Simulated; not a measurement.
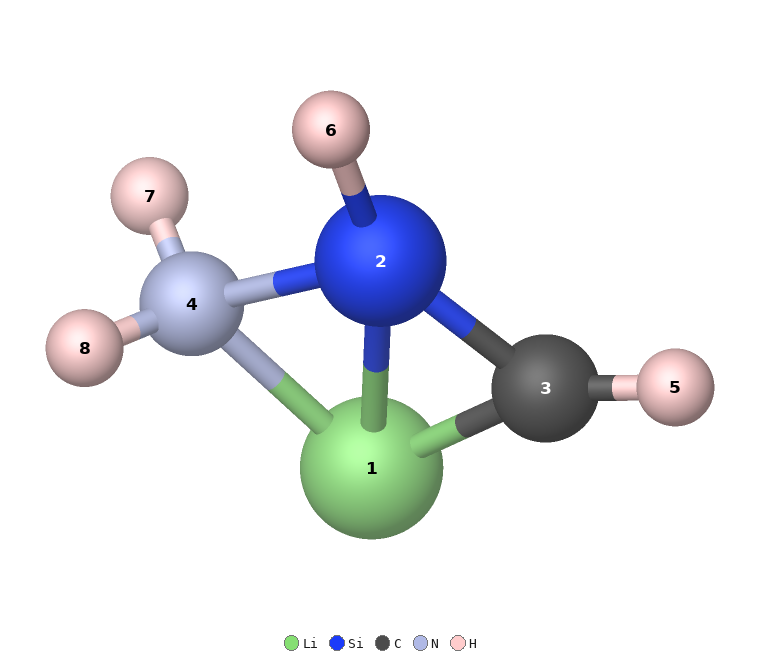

Atoms carry their numbers in the input. The geometry was computed by an optimisation with PBE-D4/def2-SVP. No frequency run is at hand to confirm it as a minimum.

> Which bond is the longest?

Li1–Si2, 2.487 Å.

> What is the dihedral angle N4–Li1–Si2–C3?

179° in size, that is anti.

Timing: the calculation behind this (8 atoms in its input) took 19 s of wall time on 2 threads of Intel Xeon Platinum 8488C. The host was shared, so the time is rough. The program was a development build.
